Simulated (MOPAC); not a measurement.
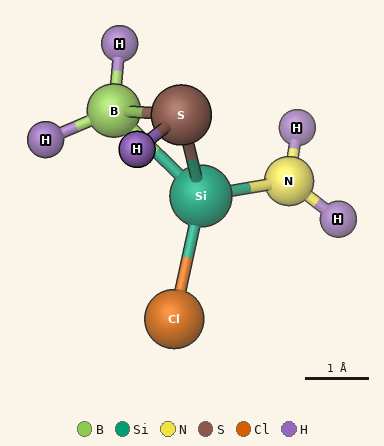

**Figure 1.** The structure as given in the input (ball-and-stick view, seen at a tilt).

## Run report: BSiNH$_{5}$SCl, frequency calculation (part 1 of 3)

BSiNH$_{5}$SCl, computed with PM6, closed shell (MOPAC 23.2.5).

The geometry was optimised with PM6.

**The input (mol.mop)**
```
PM6 FORCE THERMO(200,400,100) PRECISE AUX(PRECISION=6) T=10M THREADS=1
BClH5NSSi
B[Si](N)(S)Cl
B      0.000000 1     0.000000 1     0.000000 1
Si     1.959784 1     0.000000 1     0.000000 1
N      2.852401 1     1.444172 1     0.000000 1
S      0.726957 1    -0.434210 1     1.775469 1
Cl     3.020822 1    -1.558689 1    -0.764363 1
H     -0.653860 1     0.995004 1     0.053323 1
H     -0.460036 1    -0.935304 1    -0.583692 1
H      2.378331 1     2.346370 1    -0.033968 1
H      3.851544 1     1.590109 1     0.000000 1
H      0.549557 1    -1.742863 1     2.045421 1
```

Run as:
```bash
mopac mol.mop
```

**Output**
```
MOPAC v23.2.5
PM6 CALCULATION RESULTS

 *  PM6        - The PM6 Hamiltonian to be used
 *  PRECISE    - TIGHTER CRITERIA TO BE USED
 *  FORCE      - FORCE CALCULATION SPECIFIED
 *  THREADS=1  - MULTI-THREADING NOT USED
 *  AUX        - OUTPUT AUXILIARY INFORMATION
 *  THERMO     - THERMODYNAMIC QUANTITIES TO BE CALCULATED
PM6 FORCE THERMO(200,400,100) PRECISE AUX(PRECISION=6) T=10M THREADS=1
 BClH5NSSi
 B[Si](N)(S)Cl
   ATOM   CHEMICAL          X               Y               Z
  NUMBER   SYMBOL      (ANGSTROMS)     (ANGSTROMS)     (ANGSTROMS)

     1       B          0.00000000  *   0.00000000  *   0.00000000  *
     2      Si          1.95978400  *   0.00000000  *   0.00000000  *
     3       N          2.85240100  *   1.44417200  *   0.00000000  *
     4       S          0.72695700  *  -0.43421000  *   1.77546900  *
     5      Cl          3.02082200  *  -1.55868900  *  -0.76436300  *
     6       H         -0.65386000  *   0.99500400  *   0.05332300  *
     7       H         -0.46003600  *  -0.93530400  *  -0.58369200  *
     8       H          2.37833100  *   2.34637000  *  -0.03396800  *
     9       H          3.85154400  *   1.59010900  *   0.00000000  *
    10       H          0.54955700  *  -1.74286300  *   2.04542100  *

          CARTESIAN COORDINATES

    NO.       ATOM           X           Y           Z

     1         B          0.0000      0.0000      0.0000
     2        Si          1.9598      0.0000      0.0000
     3         N          2.8524      1.4442      0.0000
     4         S          0.7270     -0.4342      1.7755
     5        Cl          3.0208     -1.5587     -0.7644
     6         H         -0.6539      0.9950      0.0533
     7         H         -0.4600     -0.9353     -0.5837
     8         H          2.3783      2.3464     -0.0340
     9         H          3.8515      1.5901      0.0000
    10         H          0.5496     -1.7429      2.0454

           Empirical Formula: H5 N B Si S Cl  =    10 atoms

      MOLECULAR POINT GROUP   :   C1

      RHF CALCULATION, NO. OF DOUBLY OCCUPIED LEVELS = 15

          HEAT OF FORMATION =     -28.250739 KCALS/MOLE

          CARTESIAN COORDINATE DERIVATIVES

   NUMBER  ATOM         X            Y            Z

     1       B     -0.104050     0.256571    -0.156004
     2      Si      0.031626     0.024615    -0.023894
     3       N      0.098859     0.198072    -0.178019
     4       S      0.024335     0.042044     0.136310
     5      Cl      0.101512    -0.150822    -0.035953
     6       H     -0.087640    -0.068307     0.099464
     7       H      0.099226    -0.096097     0.089125
     8       H     -0.088175    -0.067369     0.060998
     9       H      0.014024    -0.082811     0.073933
    10       H     -0.089717    -0.055896    -0.065959

 DIPOLE           X         Y         Z       TOTAL
 POINT-CHG.     1.348     1.143     0.219     1.780
 HYBRID         1.218    -0.040     0.628     1.371
 SUM            2.566     1.103     0.846     2.918

          GRADIENT NORM =   0.57662

          TIME FOR SCF CALCULATION =    0.01

          TIME FOR DERIVATIVES     =    0.00

          MOLECULAR WEIGHT =  125.45

          ROTATIONAL CONSTANTS IN CM(-1)

          A =    0.11430172   B =    0.05910070   C =    0.04751830

           PRINCIPAL MOMENTS OF INERTIA IN UNITS OF 10**(-40)*GRAM-CM**2

          A =      244.9023   B =      473.6450   C =      589.0941

          ORIENTATION OF MOLECULE IN FORCE CALCULATION

    NO.       ATOM         X         Y         Z

     1          B      -1.8422    0.3721   -0.2496
     2         Si       0.1176    0.3721   -0.2496
     3          N       1.0102    1.8163   -0.2496
     4          S      -1.1152   -0.0621    1.5259
     5         Cl       1.1787   -1.1866   -1.0140
     6          H      -2.4960    1.3671   -0.1963
     7          H      -2.3022   -0.5632   -0.8333
     8          H       0.5362    2.7185   -0.2836
     9          H       2.0094    1.9622   -0.2496
    10          H      -1.2926   -1.3708    1.7958

    FIRST DERIVATIVES WILL BE USED IN THE CALCULATION OF SECOND DERIVATIVES

          ESTIMATED TIME TO COMPLETE CALCULATION =        1.88 SECONDS

    FOR POINT-GROUP C1   THERE ARE   1 UNIQUE SYMMETRY FUNCTIONS.

 STEP:   1 TIME =     0.06 SECS, INTEGRAL =      0.06 TIME LEFT:    599.93
 STEP:   2 TIME =     0.05 SECS, INTEGRAL =      0.11 TIME LEFT:    599.88
 STEP:   3 TIME =     0.05 SECS, INTEGRAL =      0.16 TIME LEFT:    599.82
 STEP:   4 TIME =     0.05 SECS, INTEGRAL =      0.22 TIME LEFT:    599.77
 STEP:   5 TIME =     0.05 SECS, INTEGRAL =      0.27 TIME LEFT:    599.71
 STEP:   6 TIME =     0.05 SECS, INTEGRAL =      0.32 TIME LEFT:    599.66
 STEP:   7 TIME =     0.05 SECS, INTEGRAL =      0.38 TIME LEFT:    599.61
 STEP:   8 TIME =     0.05 SECS, INTEGRAL =      0.43 TIME LEFT:    599.56
 STEP:   9 TIME =     0.05 SECS, INTEGRAL =      0.48 TIME LEFT:    599.50
 STEP:  10 TIME =     0.06 SECS, INTEGRAL =      0.54 TIME LEFT:    599.45
 STEP:  11 TIME =     0.05 SECS, INTEGRAL =      0.59 TIME LEFT:    599.39
 STEP:  12 TIME =     0.06 SECS, INTEGRAL =      0.65 TIME LEFT:    599.33
 STEP:  13 TIME =     0.05 SECS, INTEGRAL =      0.71 TIME LEFT:    599.28
 STEP:  14 TIME =     0.05 SECS, INTEGRAL =      0.76 TIME LEFT:    599.23
 STEP:  15 TIME =     0.05 SECS, INTEGRAL =      0.81 TIME LEFT:    599.17
 STEP:  16 TIME =     0.05 SECS, INTEGRAL =      0.86 TIME LEFT:    599.12
 STEP:  17 TIME =     0.05 SECS, INTEGRAL =      0.91 TIME LEFT:    599.07
 STEP:  18 TIME =     0.05 SECS, INTEGRAL =      0.96 TIME LEFT:    599.02
 STEP:  19 TIME =     0.05 SECS, INTEGRAL =      1.02 TIME LEFT:    598.96
 STEP:  20 TIME =     0.05 SECS, INTEGRAL =      1.07 TIME LEFT:    598.92
 STEP:  21 TIME =     0.05 SECS, INTEGRAL =      1.12 TIME LEFT:    598.86
 STEP:  22 TIME =     0.05 SECS, INTEGRAL =      1.17 TIME LEFT:    598.81
 STEP:  23 TIME =     0.05 SECS, INTEGRAL =      1.22 TIME LEFT:    598.77
 STEP:  24 TIME =     0.05 SECS, INTEGRAL =      1.27 TIME LEFT:    598.71
 STEP:  25 TIME =     0.05 SECS, INTEGRAL =      1.32 TIME LEFT:    598.67
 STEP:  26 TIME =     0.05 SECS, INTEGRAL =      1.37 TIME LEFT:    598.62
 STEP:  27 TIME =     0.05 SECS, INTEGRAL =      1.42 TIME LEFT:    598.57
 STEP:  28 TIME =     0.05 SECS, INTEGRAL =      1.47 TIME LEFT:    598.51
 STEP:  29 TIME =     0.05 SECS, INTEGRAL =      1.52 TIME LEFT:    598.46
 STEP:  30 TIME =     0.06 SECS, INTEGRAL =      1.58 TIME LEFT:    598.40

(To convert to Hartree/Bohr^2, multiply by (10^(-21) x N x a0^2)/(4.184 x 627.51) =  0.0642)

           FORCE MATRIX IN MILLIDYNES/ANGSTROM

                  B  1      Si  2       N  3       S  4      Cl  5       H  6
 ------------------------------------------------------------------------------
     B    1   8.423017
    Si    2   1.846565   8.350643
     N    3   0.226307   4.482763   9.943010
     S    4   1.194383   1.497518   0.090437   5.581436
    Cl    5   0.200273   2.141746   0.180023   0.153199   2.282518
     H    6   4.280642   0.273373   0.070063   0.343712   0.033904   4.565467
     H    7   4.225560   0.315635   0.044003   0.416604   0.085136   0.235945
     H    8   0.053896   0.530389   3.830594   0.024355   0.020413   0.021978
     H    9   0.032829   0.487972   3.948169   0.016886   0.029658   0.005486
     H   10   0.239307   0.196761   0.028594   4.116538   0.017844   0.059995

                  H  7       H  8       H  9       H 10
 ------------------------------------------------------
     H    7   4.519897
     H    8   0.007229   4.396251
     H    9   0.012338   0.636544   4.486174
     H   10   0.057345   0.009714   0.004287   4.174253

          HEAT OF FORMATION =     -28.250739 KCALS/MOLE

          ZERO POINT ENERGY      35.280 KCAL/MOL

           NORMAL COORDINATE ANALYSIS (Total motion = 1 Angstrom)

   Root No.       1         2         3         4         5         6         7         8

                 1 A       2 A       3 A       4 A       5 A       6 A       7 A       8 A

                  98.2     140.4     155.3     181.4     215.1     309.1     343.9     443.1

           1    0.0060   -0.0349    0.0018    0.0581    0.0157   -0.0142   -0.0443   -0.0685
           2   -0.0822    0.0553   -0.0518    0.0325    0.0189    0.0380    0.0241    0.0071
           3   -0.0259    0.0398   -0.0073   -0.0157   -0.0090   -0.1056    0.0596   -0.0269
           4    0.0055   -0.0328    0.0025    0.0517    0.0136   -0.0293    0.0007   -0.0214
           5   -0.0329   -0.0346    0.0226   -0.0254   -0.0048   -0.0520    0.0055    0.0367
           6    0.0104   -0.0040    0.0300    0.0691    0.0008    0.0772    0.0205    0.0487
           7   -0.0076    0.0116    0.0643   -0.0416   -0.0414   -0.0320   -0.0027    0.0053
           8   -0.0241   -0.0605   -0.0141    0.0264    0.0258   -0.0708    0.0039    0.0341
           9    0.0699   -0.0328   -0.0484   -0.0609    0.0178    0.0001    0.0024    0.0076
          10   -0.0112   -0.0274   -0.0207   -0.0398    0.0088    0.0707    0.0104   -0.0079
          11    0.0673    0.0097   -0.0125   -0.0046    0.0040    0.0105   -0.0004    0.0114
          12    0.0173    0.0211    0.0017    0.0185   -0.0118   -0.0535   -0.0395   -0.0005
          13    0.0074    0.0595   -0.0157   -0.0023   -0.0037   -0.0247    0.0132    0.0340
          14    0.0057    0.0237    0.0224   -0.0024   -0.0204    0.0500   -0.0153   -0.0546
          15   -0.0503   -0.0163    0.0006   -0.0330    0.0034    0.0226   -0.0065   -0.0301
          16   -0.0431    0.0486   -0.0950    0.1041    0.0281   -0.0262   -0.1720   -0.0787
          17   -0.1105    0.1105   -0.1156    0.0646    0.0269    0.0239   -0.0636   -0.0053
          18   -0.1137    0.0559   -0.0235   -0.0389    0.0000    0.0059    0.0858    0.0856
          19    0.0645   -0.1335    0.1192    0.0313    0.0026   -0.0942    0.1292   -0.0785
          20   -0.1464    0.0959   -0.0839    0.0578    0.0352    0.0508    0.0234    0.0201
          21    0.0293    0.0546   -0.0524   -0.0339   -0.0244   -0.0581   -0.0840   -0.0328
          22   -0.0133    0.0536    0.1180   -0.1332   -0.0981   -0.0164   -0.0412    0.0600
          23   -0.0261   -0.0357    0.0173   -0.0242    0.0126   -0.0658   -0.0155    0.0569
          24    0.0973    0.0916    0.0890   -0.2125    0.4157   -0.0678   -0.0550   -0.0372
          25   -0.0088    0.0199    0.0749   -0.0576   -0.0491   -0.0281   -0.0098    0.0157
          26   -0.0166   -0.1126   -0.0794    0.1258    0.0745   -0.0921    0.0432   -0.0246
          27    0.0884   -0.1651   -0.2353   -0.0464   -0.3276   -0.0395    0.0297   -0.0218
          28   -0.0164   -0.0835    0.0134   -0.0852   -0.0061    0.1980   -0.2081    0.3940
          29    0.0927    0.0141   -0.0041   -0.0042    0.0125    0.0146    0.0985   -0.0656
          30    0.1342    0.0066    0.0607   -0.0083    0.0176    0.0489    0.2652   -0.0934

   Root No.       9        10        11        12        13        14        15        16

                 9 A      10 A      11 A      12 A      13 A      14 A      15 A      16 A

                 476.4     553.1     567.0     642.3     676.4     740.7     788.7     826.7

           1    0.0407    0.0011    0.0254    0.0839   -0.0110   -0.0535   -0.0042    0.0862
           2    0.0718   -0.0192    0.0159   -0.0102    0.0093    0.0370   -0.0519    0.0113
           3   -0.0852   -0.0504    0.0068    0.0606   -0.0005   -0.0281   -0.0180   -0.0269
           4   -0.0440   -0.0054    0.0071   -0.0180    0.0078    0.0546   -0.0012   -0.0112
           5    0.0165    0.0078   -0.0080    0.0003   -0.0043   -0.0328    0.0003    0.0175
           6   -0.0061   -0.0043   -0.0227    0.0062    0.0159   -0.0201    0.0052    0.0037
           7   -0.0190   -0.0016    0.0042   -0.0527   -0.0060   -0.0327    0.0019    0.0011
           8   -0.0119    0.0256   -0.0247    0.0049    0.0032    0.0323   -0.0007   -0.0103
           9   -0.0013   -0.0050   -0.0045    0.0020   -0.0754    0.0105   -0.0041    0.0017
          10    0.0186    0.0015   -0.0187   -0.0056    0.0005   -0.0068    0.0090   -0.0087
          11   -0.0116   -0.0136    0.0015    0.0088    0.0002   -0.0020    0.0155   -0.0014
          12    0.0490    0.0139    0.0081   -0.0225   -0.0031    0.0149    0.0074   -0.0102
          13    0.0136    0.0005   -0.0032    0.0015   -0.0002   -0.0072    0.0001    0.0037
          14   -0.0153   -0.0042    0.0086   -0.0039    0.0002    0.0097   -0.0004   -0.0063
          15   -0.0068   -0.0017    0.0041   -0.0018   -0.0007    0.0055   -0.0004   -0.0028
          16   -0.1619    0.1604   -0.0561    0.0784   -0.0461   -0.2289    0.0179   -0.1657
          17   -0.0699    0.0851   -0.0439   -0.0084   -0.0142   -0.0892   -0.0487   -0.1635
          18   -0.0876    0.0369    0.1573    0.0233   -0.0162    0.1216    0.3057    0.2409
          19    0.3025   -0.1381    0.0887    0.1170   -0.0017   -0.0070   -0.0631   -0.2180
          20   -0.0417    0.0689    0.0850    0.0491   -0.0283   -0.0283    0.1274   -0.0495
          21   -0.1239   -0.0686   -0.1546   -0.0670    0.0508    0.0395   -0.2485    0.3066
          22    0.0078    0.0941   -0.0984    0.1959    0.0326    0.1855   -0.0059   -0.0336
          23    0.0019    0.0682   -0.0687    0.1161    0.0352    0.1250   -0.0033   -0.0249
          24    0.0026    0.0156    0.0291   -0.0149    0.3492   -0.0471    0.0172   -0.0083
          25   -0.0133    0.0162   -0.0159   -0.0012   -0.0005    0.0139    0.0001   -0.0045
          26   -0.0442   -0.0701    0.0823   -0.2644   -0.0244   -0.2046    0.0094    0.0154
          27    0.0140    0.0379    0.0524    0.0111    0.3876   -0.0535    0.0156   -0.0078
          28   -0.1513   -0.0363    0.2613    0.0712   -0.0050    0.0142   -0.1906   -0.0564
          29   -0.0044    0.0607   -0.0075   -0.0014   -0.0073   -0.0111   -0.0053    0.0207
          30   -0.0234    0.3253    0.1384   -0.0269   -0.0366   -0.0120   -0.2076    0.0546

   Root No.      17        18        19        20        21        22        23        24

                17 A      18 A      19 A      20 A      21 A      22 A      23 A      24 A

                 961.2    1010.8    1528.1    2689.7    2767.5    2819.7    2828.7    2915.7
```

The MOPAC run behind this (10 atoms in its input) took 1.9 s of wall time on one thread of Arm Neoverse N1. The host was shared with other jobs, which can slow a run.
